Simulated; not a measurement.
**W2N monolayer: following an unstable mode**

Which phase does W2N monolayer fall into along its unstable mode, and how much energy does it gain?

Method: DFT PBEsol, scalar-relativistic, plane waves, PAW; PAW set soft_1.

## 1. The structure

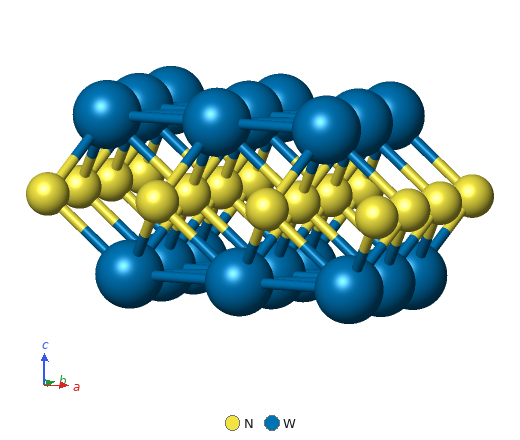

The starting structure, seen slightly off an axis (nitrogen yellow, tungsten blue). 3×3×1 cells are drawn. Some periodic images of atoms are drawn too.

The cell holds 3 atoms: 1 N and 2 W. Its edges and angles: a = 2.757 Å, b = 2.757 Å, c = 28.600 Å, α = 90.0°, β = 90.0°, γ = 120.0°. It derives from W2N. Vacuum lies along c.

## 2. Response at finite wavevector

The cell comes from relaxations at this level that are not shown. Stability and thermal properties need the whole zone. Linear response on a 6×6×1 q mesh gives force constants as far as a supercell of that size would.

input.yaml

```yaml
crystal:
  lattice:
    - [2.7570046102, 0.0, 0.0]
    - [-1.3785023051, 2.3876360308, 0.0]
    - [0.0, 0.0, 28.6]
  atoms:
    - { symbol: "N", position: [0.0, 0.0, 0.3496503497] }
    - { symbol: W, position: [0.3333333333, 0.6666666667, 0.3999307617] }
    - { symbol: W, position: [0.6666666667, 0.3333333333, 0.2993699377] }
  periodic: [true, true, false]
kpoints:
  mp_grid: { grid: [18, 18, 1] }
hamiltonian:
  xc: pbesol
  pseudopotentials: { kind: paw, paw: { folder: soft_1 }, xc_functional: pbe }
scf:
  occupations: { method: methfessel_paxton, width: 0.2 }
output:
  eigenvalues: true
phonons:
  method: dfpt
  qmesh: [6, 6, 1]
  temperatures: { t_max: 1000, t_step: 50 }
  qpath:
    path:
      - [0.0, 0.0, 0.0]
      - [0.5, 0.0, 0.0]
      - [0.33333333, 0.33333333, 0.0]
      - [0.0, 0.0, 0.0]
    npoints: 10
```

Launch:

```
$ dft run input.yaml --threads 4 --pin off --max-ram 16384MiB --backend cpu --events-out ev --progress --plain --runs-dir out
```

Numbers of over 12 decimals in the logs are rounded to 6 here.

The log of the run:

```text
Warning: crystal.symmetry: narrowed to the stabiliser of the run's FFT grids — unitary ops 12 → 6. A phonons.method: dfpt run fills in the rows of the dynamical matrix that it does not solve by its symmetry operations, which is exact only for operations that map its FFT grids onto themselves: filled in by any other, the frequencies could depend on the order in which like atoms are typed, or, by more than the grids' own error, on where the crystal sits among the grids' points. Excluded: 6 operations. The run can therefore solve more perturbations, solve them on more k-points, or both, and cost more. [rest of the remark cut]
Engine: dft, aarch64-unknown-linux-gnu
Pseudopotentials: kind: paw
Pseudopotential: N, paw, valence charge 5, recommended cutoff 420 eV (normal), soft_1/N.paw
Pseudopotential: W, paw, valence charge 14, recommended cutoff 420 eV (normal), soft_1/W.paw
Functional definition: PBEsol
  exchange = pbesol_x
  correlation = pbesol_c
Crystal: 3 atoms, lattice volume = 188.266 Å³
Basis set: ecut = 420 eV, 3677 PW (Γ), exchange–correlation on 40×40×384 points (8 copies of the dense FFT grid, shifted against one another)
Bands: 21, of which v1, the nominal top of the filled ones, is band 17 counted from 1 (16 counted from 0)
Symmetry: 12 space group operations
k-points: 37 of 324 (irreducible under 6 space group operations, time reversal used)
Non-local potential: N, projectors of the file, l = 0: 2, l = 1: 2, l = 2: 1
Non-local potential: W, projectors of the file, l = 0: 3, l = 1: 2, l = 2: 2, l = 3: 1
PAW form: soft (Blöchl's): semilocal exchange-correlation on the pseudo side does not see the compensation charge
PAW frozen core: N, regenerated for the run's functional, and the local potential with it (the file was generated under x = pbe(κ = 0.804, μ = 0.219515), c = pbe(β = 0.066725))
PAW frozen core: W, regenerated for the run's functional, and the local potential with it (the file was generated under x = pbe(κ = 0.804, μ = 0.219515), c = pbe(β = 0.066725))
PAW one-centre angular grid: N, 110 points (default); XC on 64 Gauss nodes
PAW one-centre angular grid: W, 590 points (default); XC on 64 Gauss nodes
Initial density: superposition of atomic densities (neutral atoms: chi_scale 0, normalization atom)
Initial wavefunctions: pseudopotential atomic-orbital guess
Functional: x = pbesol(κ = 0.804, μ = 0.123457), c = pbesol(β = 0.046)
SCF iter   1: F=—  HF=-20892.707812 eV  |F-HF|=—  |Δ(HF+E_count)|=         —  Δρ=5.31e-2  dr2=7.21e0  ethr=3.10e-3  ⟨swp⟩=11.9  Hψ=6554  notcnv=0
preconditioner: auto → LDOS  [metal: Δε(μ)=0.074 eV  Ē_g=8.419 eV  σ=0.200 eV  W_gap=0.30  n_scr=18 (ndim 8)  ℏωp=11.2 eV  f_vac=0.731  D(μ)=1.93/eV (n_scr^D=12)  β→1.0]
SCF iter   2: F=—  HF=-20891.187357 eV  |F-HF|=—  |Δ(HF+E_count)|=    1.52e0  S|Δr|=    0.00e0  Δρ=2.54e-2  dr2=9.15e-1  ethr=3.10e-3  ⟨swp⟩=4.2  Hψ=2622  notcnv=0  defer=9
SCF iter   3: F=—  HF=-20890.920107 eV  |F-HF|=—  |Δ(HF+E_count)|=   2.67e-1  S|Δr|=    0.00e0  Δρ=4.35e-3  dr2=3.77e-2  ethr=2.77e-3  ⟨swp⟩=3.2  Hψ=2023  notcnv=0
SCF iter   4: F=—  HF=-20890.921141 eV  |F-HF|=—  |Δ(HF+E_count)|=   1.03e-3  S|Δr|=    0.00e0  Δρ=1.66e-3  dr2=9.21e-3  ethr=1.14e-4  ⟨swp⟩=3.3  Hψ=1689  notcnv=0
SCF iter   5: F=—  HF=-20890.919134 eV  |F-HF|=—  |Δ(HF+E_count)|=   2.01e-3  S|Δr|=    0.00e0  Δρ=4.81e-4  dr2=2.91e-4  ethr=2.79e-5  ⟨swp⟩=4.0  Hψ=1841  notcnv=0
SCF iter   6: F=—  HF=-20890.919285 eV  |F-HF|=—  |Δ(HF+E_count)|=   1.52e-4  S|Δr|=    0.00e0  Δρ=1.66e-4  dr2=8.32e-5  ethr=8.80e-7  ⟨swp⟩=3.8  Hψ=1908  notcnv=0
SCF iter   7: F=—  HF=-20890.919275 eV  |F-HF|=—  |Δ(HF+E_count)|=   1.07e-5  S|Δr|=    0.00e0  Δρ=4.54e-5  dr2=5.30e-6  ethr=2.52e-7  ⟨swp⟩=4.1  Hψ=1731  notcnv=0
SCF iter   8: F=—  HF=-20890.919275 eV  |F-HF|=—  |Δ(HF+E_count)|=   7.34e-7  S|Δr|=    0.00e0  Δρ=1.45e-5  dr2=4.16e-7  ethr=1.61e-8  ⟨swp⟩=3.5  Hψ=1817  notcnv=0
SCF iter   9: F=—  HF=-20890.919399 eV  |F-HF|=—  |Δ(HF+E_count)|=   1.23e-4  S|Δr|=    0.00e0  Δρ=3.39e-6  dr2=3.05e-8  ethr=1.26e-9  ⟨swp⟩=4.2  Hψ=1778  notcnv=0
SCF iter  10: F=—  HF=-20890.919399 eV  |F-HF|=—  |Δ(HF+E_count)|=   2.86e-8  S|Δr|=    0.00e0  Δρ=5.39e-7  dr2=3.57e-10  ethr=9.24e-11  ⟨swp⟩=3.5  Hψ=1747  notcnv=0
SCF iter  11: F=—  HF=-20890.919399 eV  |F-HF|=—  |Δ(HF+E_count)|=   4.61e-9  S|Δr|=    0.00e0  Δρ=1.22e-7  dr2=2.67e-11  ethr=1.08e-12  ⟨swp⟩=4.6  Hψ=2057  notcnv=0
SCF iter  12: F=-20890.919399 eV  HF=-20890.919399 eV  |F-HF|=7.28e-12  |Δ(HF+E_count)|=  3.86e-10  S|Δr|=    0.00e0  Δρ=2.53e-8  dr2=8.05e-13  ethr=1.00e-12  ⟨swp⟩=15.6  Hψ=6781  notcnv=0
SCF 1 converged in 12 iterations: F = -20890.919399 eV  dr2 = 8.05e-13
  greatest PAW one-centre occupation: 0.999 electrons in one spin orbital (limit 2), on the W atom at site 2 (counted from 0), in its partial waves of l = 0
phonons: the bands overlap, so this run is a metal and interpolates without the dipole-dipole term. If the crystal is really an insulator or semiconductor, its LO-TO splitting is missing
NSCF: frozen V_eff on 37 k-points
WARN: eigensolver did not converge (k=7): 1 band(s) unlocked after 2 eigensolves, warm-restarted (20 sweeps on the last) at ethr=1.42e-12 eV (storage-precision floor; scheduled 1.00e-12 eV) (lowest unlocked band 20, counted from 0; max residual 1.94e-5 eV among the unlocked bands, 1.94e-5 eV over every band; other slots of this pass that fall short are told together in one closing line; warning suppressed until the next SCF loop or pass starts)
WARN: eigensolver did not converge in 2 slots of this pass, the one above among them; of largest residual over every band (k=8): 1 band(s) unlocked (lowest unlocked band 20, counted from 0; max residual 2.00e-4 eV among the unlocked bands, 2.00e-4 eV over every band); of lowest unlocked band (k=7): band 20
NSCF: frozen V_eff on 91 k-points
DFPT response loops at q = (0, 0, 0) (fractional): preconditioner auto → none (partly filled bands, converged f_vac=0.734); β = 0.50; Broyden in place of MSR1
NSCF: frozen V_eff on 342 k-points
DFPT response loops at q = (0, 0.166667, 0) (fractional): mixed as the last ones told, above
NSCF: frozen V_eff on 342 k-points
DFPT response loops at q = (0, 0.333333, 0) (fractional): mixed as the last ones told, above
NSCF: frozen V_eff on 182 k-points
DFPT response loops at q = (0, -0.5, 0) (fractional): mixed as the last ones told, above
NSCF: frozen V_eff on 648 k-points
DFPT response loops at q = (0.166667, 0.166667, 0) (fractional): mixed as the last ones told, above
NSCF: frozen V_eff on 648 k-points
DFPT response loops at q = (0.166667, 0.333333, 0) (fractional): mixed as the last ones told, above
NSCF: frozen V_eff on 342 k-points
DFPT response loops at q = (0.333333, 0.333333, 0) (fractional): mixed as the last ones told, above
SCF converged after 12 iterations
Stability not checked: this state was not tested for a lower state beside it, because cold or Methfessel-Paxton smearing, or corrected tetrahedra, fill the levels in a way that the test cannot read (fill_not_monotonic; see scf.lower_state_search)
Free energy (F): -20890.919399 eV
Harris-Foulkes:  -20890.919399 eV  (|F-HF|=7.28e-12)
Internal energy: -20890.919951 eV  (E = F + TS)
E sigma→0 (E₀):  -20890.919537 eV
Entropy (-TS):   0.000552 eV (0.184 meV/atom)
Fermi energy:    -5.413465 eV
--- Per-component energies (eV) ---
  E_band       = -1037.238804
  E_kinetic    = 972.441156
  E_local      = -84078.638441  (includes V_loc(G=0)·N_el)
  E_nonlocal   = -9.695497
  E_hartree    = 41481.069386
  E_xc         = -588.598507
  E_vxc        = -534.470787  (∫ρ·V_xc dr)
  E_paw        = -17025.733867  (= ΣΔE_a)
  E_vpaw       = -349.015099  (= ΣTr[D̂ρ^β])
  E_aug_tail   = 0.001131  (compensation charges beyond the density's cutoff)
  E_ewald      = 38357.762874
  E_core_change = 0.471814  (= ΣΔE_core)
  E_smearing   = 0.000552  (= −TS)
  E_closure    = 0.000000  (closes the sum)
  Σ components = -20890.919399   (vs F -20890.919399, Δ=0.00e0)
--- Band table (eV; the first three rows and the last of 37) ---
  k-point 0: bands = [... 13 lower, -6.8711, -6.7045, -6.5397, -6.4857, -6.4857, -4.7039, -4.7039, -3.7187]
  k-point 1: bands = [... 13 lower, -7.1050, -6.7759, -6.7251, -6.3614, -6.1479, -4.8633, -4.7425, -3.6314]
  k-point 2: bands = [... 13 lower, -7.7108, -6.9312, -6.5973, -5.9933, -5.9334, -5.1045, -4.7537, -3.4735]
  k-point 36: bands = [... 13 lower, -7.0584, -7.0584, -6.7900, -4.7186, -4.7186, -3.0445, -3.0445, -2.2050]
--- Phonons (Γ-DFPT): 6 representative perturbations + reference (Σ response iterations 26) ---
  ASR residual: 4.861e-5 → 0.000e0 eV/Å²; symmetrization residual: 2.238e-6 eV/Å²
  The last average, over the group as it would stand without the narrowing to the FFT grids, took up to 5.459e-7 eV/Å² of the zone centre's force constants
  ASR residual per site (eV/Å²): 4.86e-5 6.62e-6 7.20e-6
  Γ frequencies (cm⁻¹): 0.00 0.00 0.00 93.08 93.08 148.18 332.00 332.00 608.79
--- Phonons (arbitrary-q DFPT): 7 irreducible q on the 6×6×1 mesh ---
  q = [0.0000, 0.0000, 0.0000] (star 1, of the zone-centre solve; hermiticity 2.43e-7, symmetrization 1.34e-13, taken by the last average 2.97e-8): 0.00 0.00 0.00 93.08 93.08 148.18 332.00 332.00 608.79
  q = [0.0000, 0.1667, 0.0000] (star 6, 9 solved perturbations on 171 of 324 k-point pairs; hermiticity 5.81e-7, symmetrization 2.32e-10, taken by the last average 3.47e-8): 42.45 68.06 81.08 89.32 118.95 146.84 306.99 351.31 591.43
  q = [0.0000, 0.3333, 0.0000] (star 6, 9 solved perturbations on 171 of 324 k-point pairs; hermiticity 2.17e-7, symmetrization 1.35e-10, taken by the last average 3.41e-8): 47.39 105.43 117.79 121.64 166.12 182.93 353.40 486.41 570.02
  q = [0.0000, -0.5000, 0.0000] (star 3, 9 solved perturbations on 91 of 324 k-point pairs; hermiticity 8.14e-6, symmetrization 2.22e-6, taken by the last average 7.78e-8): -81.17 135.59 142.90 163.80 184.59 206.81 392.59 503.67 584.99
  q = [0.1667, 0.1667, 0.0000] (star 6, 6 solved perturbations in 1485 linear systems a pass and spin channel, the states on 324 of 324 k-point pairs; hermiticity 3.08e-7, symmetrization 1.62e-10, taken by the last average 8.21e-8): 76.32 78.01 89.90 117.49 155.12 172.13 346.89 437.72 592.27
  q = [0.1667, 0.3333, 0.0000] (star 12, 9 solved perturbations on 324 of 324 k-point pairs: no pair is spared here; hermiticity 1.53e-7, symmetrization 0.00e0, taken by the last average 2.90e-8): -58.31 119.98 140.92 147.87 176.11 196.75 402.05 502.46 564.08
  q = [0.3333, 0.3333, 0.0000] (star 2, 6 solved perturbations in 705 linear systems a pass and spin channel, the states on 171 of 324 k-point pairs; hermiticity 1.47e-7, symmetrization 5.44e-8, taken by the last average 3.41e-8): 84.66 84.66 164.50 167.11 167.11 193.73 490.15 490.15 556.85
  sum rule: each row above includes the acoustic sum rule's correction from the zone centre's row sums; it moved no ω² by more than (0.97 cm⁻¹)²
  mesh force constants: q→R imaginary residual 4.19e-18; ASR residual 4.861e-5 → 0.000e0 eV/Å²; symmetrization residual 1.421e-14 eV/Å²
  interpolated dispersion: 31 rows × 9 modes
  density of states and harmonic sums: on the 30×30×1 q-mesh, interpolated from the force constants of a 6×6×1 supercell (no non-analytic term)
  largest difference from the sums on the solved wave vectors: F 1.12e-2 eV, S 1.12e-5 and C_V 1.28e-6 eV/K
  zero-point energy: 0.131389 eV/cell   skipped modes (ω ≤ 0): 47, of them read as no rigid motion or as one in doubt: 44 (4.967e-1 modes/cell left out, lowest -81.17 cm⁻¹)   left out of the sums: 5.56e-2 of the cell's modes: C_V's classical limit lies that fraction below 3 k_B per atom; for a crystal, a wire or a layer, F and S can be off by more, and a phonons.interpolated_qmesh denser along its periods is the remedy for the sampling
```

Elapsed: 18 min, on 4 threads of Arm Neoverse V1, shared host; peak memory 2.7 GiB.

Numbers from this step:

```yaml
gap_on_the_k_mesh: 0 eV
sum_rule_residual_before_enforcement: 4.86e-5 eV/Å²
lowest_frequency_on_the_path: -81.17 cm⁻¹
point_group: -3m
highest_frequency_on_the_path_or_at_a_solved_wavevector: 608.8 cm⁻¹
area_per_atom: 2.194 Å²
highest_optical_mode_at_the_zone_centre_no_lo_to_term: 608.8 cm⁻¹
lowest_optical_zone_centre_mode: 93.08 cm⁻¹
lowest_mode_on_the_q_mesh_acoustic_modes_at_gamma_apart: -81.17 cm⁻¹
```

Frequencies (cm⁻¹) solved at each irreducible wavevector; negative means imaginary. Frequencies by wavevector, by row:

```
q in reciprocal lattice units  star  mode 1  mode 2  mode 3  mode 4  mode 5  mode 6  mode 7  mode 8  mode 9
                        0 0 0     1       0       0       0    93.1    93.1   148.2     332     332   608.8
                   0 0.1667 0     6    42.5    68.1    81.1    89.3     119   146.8     307   351.3   591.4
                   0 0.3333 0     6    47.4   105.4   117.8   121.6   166.1   182.9   353.4   486.4     570
                     0 -0.5 0     3   -81.2   135.6   142.9   163.8   184.6   206.8   392.6   503.7     585
              0.1667 0.1667 0     6    76.3      78    89.9   117.5   155.1   172.1   346.9   437.7   592.3
              0.1667 0.3333 0    12   -58.3     120   140.9   147.9   176.1   196.8   402.1   502.5   564.1
              0.3333 0.3333 0     2    84.7    84.7   164.5   167.1   167.1   193.7   490.1   490.1   556.9
```

Interpolated from a 6×6×1 q mesh. Phonon branches along the path, in cm⁻¹:

```csv
point,branch 1,branch 2,branch 3,branch 4,branch 5,branch 6,branch 7,branch 8,branch 9
Γ,0,0,0,93,93,148,332,332,609
M,-81,136,143,164,185,207,393,504,585
K,85,85,164,167,167,194,490,490,557
Γ,0,0,0,93,93,148,332,332,609
```

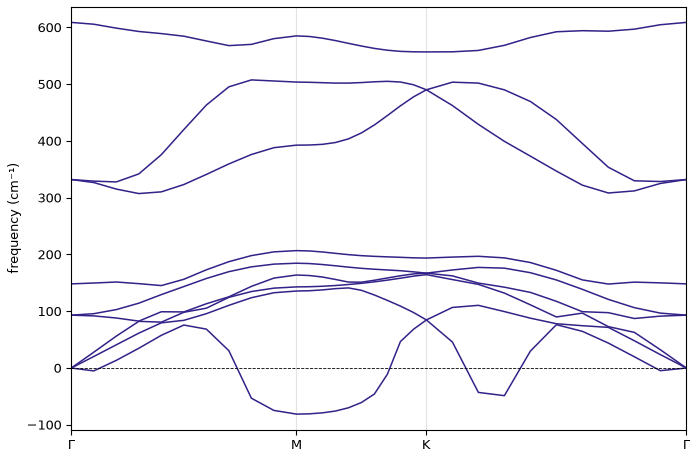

Phonon branches along the path.

Symmetry leaves 7 wavevectors to solve. The lowest mode among them, the acoustic zeros apart, lies at q = (0, -0.5, 0) and is imaginary, 81.2i cm⁻¹, so the energy falls along it.

## 3. The mode frozen in, largest atomic shift 0 Å

The mode followed lies at q = (0, -0.5, 0) with frequency 81.2i cm⁻¹, the softest among the wavevectors solved. At small amplitude the distorted cell has space group no. 11 by a symmetry search on the positions. The undistorted cell that holds it gives the zero of energy on the same k mesh.

System of this step: W2N monolayer. The cell holds 6 atoms: 2 N and 4 W. Its edges and angles: a = 2.757 Å, b = 4.775 Å, c = 28.600 Å, α = 90.0°, β = 90.0°, γ = 90.0°. It derives from W2N. Vacuum lies along c.

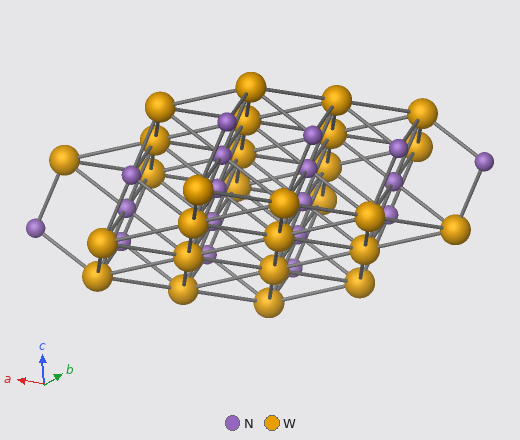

The cell of this step (nitrogen purple, tungsten orange). 3×2×1 cells are drawn. Some periodic images of atoms are drawn too.

input.yaml, the sections that differ from step 2:

```yaml
crystal:
  lattice:
    - [2.7570046102, 0.0, 0.0]
    - [0.0, 4.7752720615, 0.0]
    - [0.0, 0.0, 28.6]
  atoms:
    - { symbol: "N", position: [1.0, 0.0, 0.3496503497] }
    - { symbol: "N", position: [0.5, 0.5, 0.3496503497] }
    - { symbol: W, position: [0.0, 0.3333333333, 0.3999307617] }
    - { symbol: W, position: [0.5, 0.8333333333, 0.3999307617] }
    - { symbol: W, position: [0.5, 0.1666666667, 0.2993699377] }
    - { symbol: W, position: [1.0, 0.6666666667, 0.2993699377] }
  periodic: [true, true, false]
kpoints:
  mp_grid: { grid: [12, 8, 1] }
output:
  forces: true
  stress: true
  eigenvalues: true
# hamiltonian, scf: as in step 2
# phonons: removed
```

The log of the run:

```text
[...]
Crystal: 6 atoms, lattice volume = 376.532 Å³
Basis set: ecut = 420 eV, 7353 PW (Γ), exchange–correlation on 40×64×384 points (8 copies of the dense FFT grid, shifted against one another)
Bands: 40, of which v1, the nominal top of the filled ones, is band 33 counted from 1 (32 counted from 0)
Symmetry: 8 space group operations
[...]
k-points: 35 of 96
[...]
k-point 0: bands = [... 29 lower, -6.5282, -6.4729, -6.4707, -6.2761, -5.2559, -4.6916, -4.6901, -4.4399, ... 3 higher]
  k-point 1: bands = [... 29 lower, -6.7255, -6.3158, -6.3051, -6.1034, -5.6323, -4.8822, -4.7365, -4.3972, ... 3 higher]
  k-point 2: bands = [... 29 lower, -6.5625, -6.4682, -6.3756, -5.8713, -5.8518, -5.1303, -4.7216, -4.5201, ... 3 higher]
  k-point 34: bands = [... 29 lower, -6.2747, -5.2548, -5.2548, -4.4397, -4.4397, -3.8649, -3.8649, -2.7832, ... 3 higher]
[key lines of the parts left out:]
SCF converged after 9 iterations
Free energy (F): -41781.833169 eV
Fermi energy:    -5.412749 eV
P = ½ c Tr σ = 0.0707 N/m
```

Run time: 12 s. Hardware: 4 threads; peak memory 0.92 GiB; 46 s of CPU time.

This step gave:

```yaml
energy_from_the_undistorted_cell: 0 meV/atom
```

## 4. The mode frozen in, largest atomic shift 0.08 Å

The atoms are moved along the unstable eigenvector, the largest shift by 0.08 Å, with the cell fixed.

The program solves this slab on a cell height of its own, 29.7 Å, in place of the one typed.

input.yaml, the sections that differ from step 3:

```yaml
crystal:
  lattice:
    - [2.7570046102, 0.0, 0.0]
    - [0.0, 4.7752720615, 0.0]
    - [0.0, 0.0, 28.6]
  atoms:
    - { symbol: "N", position: [1.0, 0.0167277492, 0.3494969136] }
    - { symbol: "N", position: [0.5, 0.4832722508, 0.3498037858] }
    - { symbol: W, position: [0.0, 0.3324367849, 0.4016262607] }
    - { symbol: W, position: [0.5, 0.8342298818, 0.3982352628] }
    - { symbol: W, position: [0.5, 0.1675632151, 0.2976744387] }
    - { symbol: W, position: [1.0, 0.6657701182, 0.3010654366] }
  periodic: [true, true, false]
# kpoints, hamiltonian, scf, output: as in step 3
```

The log of the run:

```text
[...]
k-point 0: bands = [... 29 lower, -6.6141, -6.4673, -6.4506, -6.1927, -5.3004, -4.8000, -4.6728, -4.2408, ... 3 higher]
  k-point 1: bands = [... 29 lower, -6.7325, -6.3380, -6.2954, -6.1015, -5.6531, -4.9272, -4.7230, -4.2512, ... 3 higher]
  k-point 2: bands = [... 29 lower, -6.5690, -6.4606, -6.3652, -5.9262, -5.8376, -5.1335, -4.7167, -4.3976, ... 3 higher]
  k-point 34: bands = [... 29 lower, -6.2586, -5.3061, -5.3061, -4.4574, -4.4574, -3.7892, -3.7892, -2.7697, ... 3 higher]
[key lines of the parts left out:]
SCF converged after 10 iterations
Free energy (F): -41781.847426 eV
Fermi energy:    -5.442329 eV
P = ½ c Tr σ = 0.0521 N/m
```

It took 13 s on 4 threads; peak memory 0.93 GiB; 49 s of CPU time.

This step gave:

```
energy from the undistorted cell : -2.477 meV/atom
```

The energy, extrapolated to zero smearing, is -2.48 meV/atom against the undistorted cell.

[end of part 1 of 3]

[Logs are printed without paths, hosts, clocks, repeated set-up lines and the standing remarks that a program may print on its own settings, such as how far it seeks lower states.]

[Hosts, paths, dates, database ids (printed as entryN), source tags and the programs' standing remarks are cut or masked in the printed files.]
